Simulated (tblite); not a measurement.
**C5H7F3Si: geometry relaxation (part 1 of 2)**

The run: geometry relaxation of C5H7F3Si, SMILES FC(F)=C(F)[SiH]1CCC1. Method and program: GFN2-xTB geometry optimisation, gas phase (tblite 0.8.0).

It belongs to a series of runs on one base structure; here: H on Si replaced by CF=CF2.

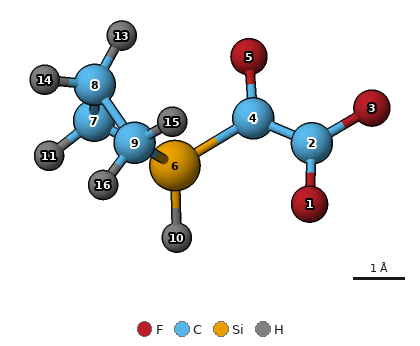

*The structure as given in the input (ball-and-stick view, seen at a tilt; atoms are numbered from 1 in the order of the input).*

Bond lengths as drawn: C–C 1.33 to 1.51 Å, C–F 1.36 to 1.38 Å, C–H 1.10 to 1.12 Å, C–Si 1.82 to 1.84 Å and H–Si 1.46 Å.

## The input
```
{"job": {"kind": "relax", "xc": "GFN2-xTB", "basis": "xTB"}, "charge": 0, "multiplicity": 1}
F      2.487300    -1.064100    -1.338600
C      2.713700    -0.451900    -0.144900
F      3.910600    -0.580100     0.526100
C      1.721900     0.275700     0.361700
F      1.825000     0.925300     1.572500
Si     0.148800     0.405800    -0.540500
C     -1.292300     1.115500     0.366300
C     -1.604800    -0.175000     1.076800
C     -1.015200    -0.940000    -0.072300
H      0.247100     0.726600    -1.958500
H     -2.150100     1.375400    -0.309500
H     -1.077500     1.968500     1.044400
H     -1.050700    -0.214100     2.036100
H     -2.675100    -0.385000     1.194700
H     -0.470400    -1.812200     0.332100
H     -1.726100    -1.161500    -0.890200
```

The first line tells a small driver script what to run in tblite; the rest is the geometry in Å.

Machine: 1 CPU thread, shared host.

Launch command:
```bash
OMP_NUM_THREADS=1 python <driver script> task.json out
```

## Output
```
step      E/eV     max force
  0    -818.89231    3.971
  1    -819.36611    1.570
  2    -819.55532    1.300
  3    -819.79050    0.788
  4    -819.84090    0.561
  5    -819.86707    0.441
  6    -819.88410    0.634
  7    -819.89934    0.285
  8    -819.90793    0.202
  9    -819.91210    0.163
 10    -819.91632    0.219
 11    -819.92162    0.207
 12    -819.92590    0.176
 13    -819.92909    0.151
 14    -819.93180    0.150
 15    -819.93435    0.151
 16    -819.93647    0.117
 17    -819.93799    0.112
 18    -819.93914    0.109
 19    -819.94040    0.111
 20    -819.94208    0.119
 21    -819.94418    0.131
 22    -819.94644    0.108
 23    -819.94858    0.120
 24    -819.95072    0.122
 25    -819.95308    0.153
 26    -819.95570    0.151
 27    -819.95845    0.115
 28    -819.96103    0.107
 29    -819.96322    0.108
 30    -819.96495    0.094
 31    -819.96628    0.087
 32    -819.96737    0.086
 33    -819.96849    0.089
 34    -819.96966    0.101
 35    -819.97057    0.073
 36    -819.97111    0.054
 37    -819.97147    0.063
 38    -819.97185    0.057
 39    -819.97233    0.082
 40    -819.97282    0.087
 41    -819.97321    0.054
 42    -819.97353    0.051
 43    -819.97389    0.054
 44    -819.97433    0.078
 45    -819.97480    0.102
 46    -819.97530    0.059
 47    -819.97588    0.083
 48    -819.97661    0.079
 49    -819.97726    0.095
 50    -819.97790    0.076
 51    -819.97839    0.045
 52    -819.97877    0.046
 53    -819.97908    0.039
 54    -819.97934    0.047
 55    -819.97961    0.043
 56    -819.97998    0.049
 57    -819.98045    0.066
 58    -819.98095    0.055
 59    -819.98135    0.043
 60    -819.98166    0.041
 61    -819.98198    0.052
 62    -819.98235    0.065
 63    -819.98267    0.049
 64    -819.98287    0.042
 65    -819.98300    0.035
 66    -819.98312    0.039
 67    -819.98326    0.033
 68    -819.98337    0.025
 69    -819.98345    0.028
 70    -819.98354    0.021
 71    -819.98364    0.027
 72    -819.98375    0.026
 73    -819.98388    0.034
 74    -819.98405    0.039
 75    -819.98432    0.038
 76    -819.98473    0.049
 77    -819.98523    0.051
 78    -819.98573    0.067
 79    -819.98624    0.072
 80    -819.98678    0.059
 81    -819.98736    0.080
 82    -819.98771    0.085
 83    -819.98861    0.070
 84    -819.98931    0.077
 85    -819.98995    0.074
 86    -819.99070    0.071
 87    -819.99143    0.052
 88    -819.99061    0.218
 89    -819.99234    0.044
 90    -819.99277    0.048
 91    -819.99362    0.086
 92    -819.99431    0.116
 93    -819.99527    0.060
 94    -819.99617    0.087
 95    -819.99737    0.073
 96    -819.99784    0.079
 97    -819.99856    0.081
 98    -819.99909    0.062
 99    -819.99961    0.050
100    -820.00017    0.071
101    -820.00058    0.073
102    -820.00133    0.078
103    -820.00202    0.067
104    -820.00257    0.054
105    -820.00278    0.031
106    -820.00295    0.033
107    -820.00303    0.024
108    -820.00317    0.026
109    -820.00344    0.033
110    -820.00372    0.030
111    -820.00391    0.015
112    -820.00396    0.015
113    -820.00398    0.011
114    -820.00399    0.011
115    -820.00400    0.006
```

## Trajectory as extended XYZ (Å, eV, eV/Å), 14 of the 116 frames kept, from step=0 to step=115
```
16
Properties=species:S:1:pos:R:3:forces:R:3 step=0 energy=-818.89231
F     2.4873   -1.0641   -1.3386    1.0630   0.3270   1.2800
C     2.7137   -0.4519   -0.1449    0.3560   0.3740   0.9520
F     3.9106   -0.5801    0.5261   -1.1990  -0.4320  -1.6240
C     1.7219    0.2757    0.3617    1.3380   0.3730   1.3220
F     1.8250    0.9253    1.5725    0.2580  -0.6900  -1.0410
Si    0.1488    0.4058   -0.5405   -0.6040   0.8390  -2.3240
C    -1.2923    1.1155    0.3663   -1.4260   3.5150   1.1750
C    -1.6048   -0.1750    1.0768   -0.6660   0.4350  -0.0230
C    -1.0152   -0.9400   -0.0723    0.6700  -3.6960   0.2620
H     0.2471    0.7266   -1.9585    0.3070   0.0530  -0.0490
H    -2.1501    1.3754   -0.3095    0.9240   0.0720   0.5780
H    -1.0775    1.9685    1.0444   -0.5550  -0.1230  -0.3720
H    -1.0507   -0.2141    2.0361   -0.4400  -0.4120  -0.6210
H    -2.6751   -0.3850    1.1947    0.3220   0.1640   0.4320
H    -0.4704   -1.8122    0.3321   -0.7040  -0.5030  -0.7590
H    -1.7261   -1.1615   -0.8902    0.3540  -0.2970   0.8120
16
Properties=species:S:1:pos:R:3:forces:R:3 step=9 energy=-819.91210
F     2.6021   -1.0549   -1.2667    0.0160   0.0570   0.0120
C     2.7155   -0.4163   -0.1011    0.0160   0.0380   0.0210
F     3.9063   -0.6488    0.4292    0.0690  -0.0250   0.0600
C     1.7270    0.3278    0.3641   -0.1080   0.0130  -0.1220
F     1.8507    0.9309    1.5632    0.0320   0.0030  -0.1290
Si    0.0904    0.4344   -0.6147   -0.0740  -0.0410   0.0420
C    -1.3244    1.2189    0.4001    0.0380  -0.0270   0.0060
C    -1.6134   -0.1554    1.0428   -0.0260   0.0190  -0.0580
C    -0.9807   -1.0440   -0.0519   -0.0680  -0.0080   0.0000
H     0.3217    0.7552   -2.0211    0.1010   0.0060   0.0850
H    -2.1388    1.5028   -0.2627   -0.0310   0.0160   0.0130
H    -1.1631    2.0460    1.0819    0.0870  -0.0350   0.1150
H    -1.0786   -0.2623    1.9889   -0.0440   0.0230  -0.1070
H    -2.6698   -0.3519    1.2242    0.0210   0.0090  -0.0150
H    -0.5331   -1.9731    0.2845    0.0630  -0.0030   0.1110
H    -1.7194   -1.3003   -0.8049   -0.0940  -0.0440  -0.0340
16
Properties=species:S:1:pos:R:3:forces:R:3 step=18 energy=-819.93914
F     2.6476   -1.0469   -1.2807   -0.0330   0.0040   0.0200
C     2.7243   -0.4080   -0.1133    0.0060   0.0180   0.0220
F     3.9006   -0.6404    0.4506    0.0720   0.0340   0.0370
C     1.7227    0.3321    0.3306   -0.0620   0.0020  -0.0600
F     1.8483    0.9671    1.5132    0.0070  -0.0380  -0.0330
Si    0.0704    0.4146   -0.6233   -0.0200   0.0030  -0.0100
C    -1.3235    1.2189    0.4084    0.0560  -0.0220  -0.0140
C    -1.6424   -0.1569    1.0254    0.0190  -0.0210   0.0040
C    -1.0116   -1.0612   -0.0562    0.0070   0.0150   0.0150
H     0.3908    0.7661   -2.0026   -0.0440  -0.0190  -0.0020
H    -2.1386    1.5527   -0.2293    0.0010   0.0550   0.0200
H    -1.1135    2.0034    1.1285    0.0350   0.0120  -0.0060
H    -1.0967   -0.2680    1.9612   -0.0880  -0.0360   0.0530
H    -2.6996   -0.3409    1.2120    0.0250   0.0150  -0.0270
H    -0.5361   -1.9604    0.3258    0.0020  -0.0200  -0.0030
H    -1.7505   -1.3632   -0.7942    0.0160  -0.0020  -0.0150
16
Properties=species:S:1:pos:R:3:forces:R:3 step=27 energy=-819.95845
F     2.6965   -1.0721   -1.2707    0.0320   0.0350   0.0540
C     2.7412   -0.3902   -0.1261   -0.0230   0.0310   0.0470
F     3.9140   -0.5528    0.4702    0.0850  -0.0380  -0.0440
C     1.7143    0.3311    0.2887   -0.1010  -0.0040  -0.0270
F     1.8163    0.9868    1.4629    0.0310  -0.0030  -0.0300
Si    0.0527    0.3825   -0.6489   -0.0020   0.0960   0.0410
C    -1.2847    1.2189    0.4360    0.0650  -0.0760  -0.0340
C    -1.6724   -0.1621    1.0169   -0.0070  -0.0120  -0.0100
C    -1.0204   -1.0824   -0.0460   -0.0180   0.0880   0.0230
H     0.3568    0.7427   -2.0327   -0.0670  -0.0570   0.0370
H    -2.1019    1.6395   -0.1470    0.0560   0.0030   0.0150
H    -0.9814    1.9664    1.1669   -0.0390  -0.1080   0.0030
H    -1.2153   -0.3152    1.9942    0.0230   0.0220  -0.0510
H    -2.7460   -0.3115    1.1270    0.0160   0.0250  -0.0490
H    -0.5292   -1.9683    0.3522   -0.0590   0.0360  -0.0090
H    -1.7482   -1.4044   -0.7872    0.0080  -0.0390   0.0340
16
Properties=species:S:1:pos:R:3:forces:R:3 step=35 energy=-819.97057
F     2.7511   -1.0814   -1.2518   -0.0080   0.0030  -0.0040
C     2.7658   -0.3693   -0.1263   -0.0110   0.0250  -0.0180
F     3.9472   -0.4777    0.4674    0.0130  -0.0040   0.0040
C     1.7127    0.3281    0.2640   -0.0250   0.0220  -0.0230
F     1.7975    1.0228    1.4178    0.0340  -0.0050  -0.0060
Si    0.0415    0.3601   -0.6604    0.0440   0.0210   0.0470
C    -1.2452    1.2129    0.4649    0.0630  -0.0220  -0.0300
C    -1.7067   -0.1634    0.9933   -0.0330   0.0120   0.0040
C    -1.0362   -1.0925   -0.0454   -0.0370   0.0050   0.0470
H     0.2819    0.6885   -2.0615    0.0000  -0.0220   0.0150
H    -2.0382    1.7240   -0.0747    0.0210   0.0130   0.0060
H    -0.8799    1.8831    1.2381   -0.0270   0.0200  -0.0060
H    -1.3138   -0.3438    1.9924   -0.0170  -0.0140  -0.0230
H    -2.7884   -0.2671    1.0265   -0.0390  -0.0200   0.0240
H    -0.5428   -1.9585    0.3860    0.0190  -0.0380   0.0120
H    -1.7541   -1.4569   -0.7742    0.0020   0.0030  -0.0480
16
Properties=species:S:1:pos:R:3:forces:R:3 step=44 energy=-819.97433
F     2.7617   -1.0773   -1.2551   -0.0010   0.0080  -0.0060
C     2.7797   -0.3546   -0.1372   -0.0090   0.0000   0.0040
F     3.9611   -0.4555    0.4569    0.0460  -0.0050  -0.0160
C     1.7277    0.3420    0.2565   -0.0310  -0.0100  -0.0040
F     1.8218    1.0417    1.4064    0.0240   0.0080  -0.0040
Si    0.0458    0.3464   -0.6422    0.0260   0.0320   0.0040
C    -1.2359    1.2087    0.4793    0.0620   0.0000  -0.0480
C    -1.7331   -0.1647    0.9850   -0.0030   0.0090   0.0080
C    -1.0479   -1.0990   -0.0399   -0.0050   0.0150   0.0250
H     0.2595    0.6482   -2.0535    0.0200   0.0000   0.0080
H    -2.0010    1.7536   -0.0670   -0.0380  -0.0280   0.0170
H    -0.8646    1.8633    1.2635   -0.0230  -0.0100   0.0090
H    -1.3589   -0.3593    1.9883   -0.0310   0.0010   0.0060
H    -2.8171   -0.2550    1.0024   -0.0110  -0.0070  -0.0200
H    -0.5633   -1.9645    0.4032   -0.0030  -0.0300   0.0170
H    -1.7430   -1.4651   -0.7906   -0.0220   0.0170   0.0000
16
Properties=species:S:1:pos:R:3:forces:R:3 step=53 energy=-819.97908
F     2.7693   -1.0652   -1.2693   -0.0030  -0.0290   0.0010
C     2.8097   -0.3381   -0.1550   -0.0100   0.0020  -0.0090
F     4.0074   -0.4264    0.4078    0.0250   0.0160  -0.0230
C     1.7604    0.3516    0.2584   -0.0200   0.0010  -0.0010
F     1.8816    1.0778    1.3886   -0.0050  -0.0150   0.0220
Si    0.0619    0.3266   -0.6085   -0.0100   0.0300   0.0070
C    -1.2308    1.2001    0.4954    0.0290   0.0020  -0.0250
C    -1.7710   -0.1655    0.9771   -0.0010   0.0060   0.0000
C    -1.0596   -1.1060   -0.0215   -0.0050   0.0020   0.0020
H     0.2700    0.5973   -2.0293    0.0040   0.0130   0.0370
H    -1.9821    1.7623   -0.0525    0.0110   0.0050  -0.0180
H    -0.8647    1.8389    1.2954   -0.0100  -0.0110   0.0020
H    -1.4528   -0.3718    1.9971   -0.0200   0.0080   0.0010
H    -2.8562   -0.2366    0.9365    0.0010  -0.0030   0.0060
H    -0.6144   -1.9856    0.4348    0.0270  -0.0050   0.0040
H    -1.7363   -1.4505   -0.7989   -0.0130  -0.0230  -0.0060
```

Cost: the GFN2-xTB geometry optimisation behind this (16 atoms in its input) took 0.71 s on one thread of Arm Neoverse V2, with a peak memory of 0.18 GiB. The machine was shared with other jobs, which can slow a run.
